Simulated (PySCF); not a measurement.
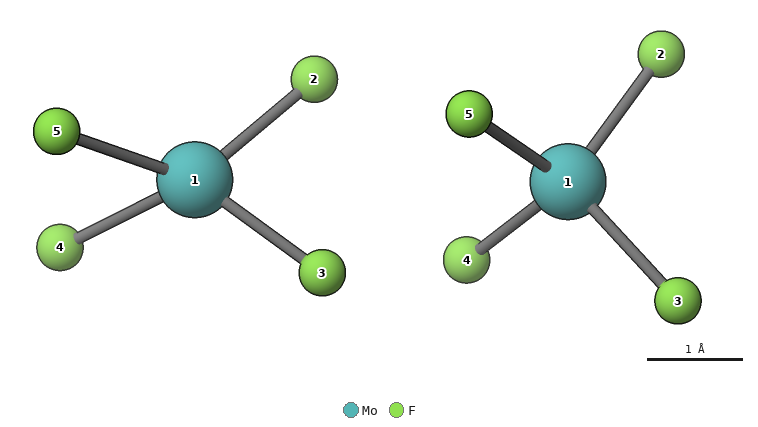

Two geometries of MoF4 (multiplicity 3), drawn at one scale. One is the start of a relaxation, the other its converged end. Style: ball-and-stick. Shown from a free direction.

Computed with PBE0-D3(BJ)/def2-SVP geometry optimisation, gas phase (PySCF 2.14.0, density-fitted response routines). 

Which geometry has the lower energy?

Answer. The right one is the relaxed one. The start comes from GFN2-xTB. Its atoms were then displaced at random by about 0.03 Å. The energy falls by 0.992 eV in 10 geometry steps. The largest move after the best rigid fit is that of F5, 0.47 Å. Largest moves by element: F 0.47 Å, Mo 0.08 Å. Some distances before and after: Mo1–F3 1.718 → 1.846 Å, Mo1–F2 1.797 → 1.845 Å, Mo1–F4 1.875 → 1.846 Å, Mo1–F5 1.863 → 1.846 Å. Among the angles between lasting bonds that change: F4–Mo1–F5 79.2° → 110.2°, F2–Mo1–F3 83.7° → 109.0°, F3–Mo1–F5 128.6° → 109.7°. The run took 2.3 min on 1 thread of Intel(R) Xeon(R) Processor @ 2.70GHz, with other jobs on the host.
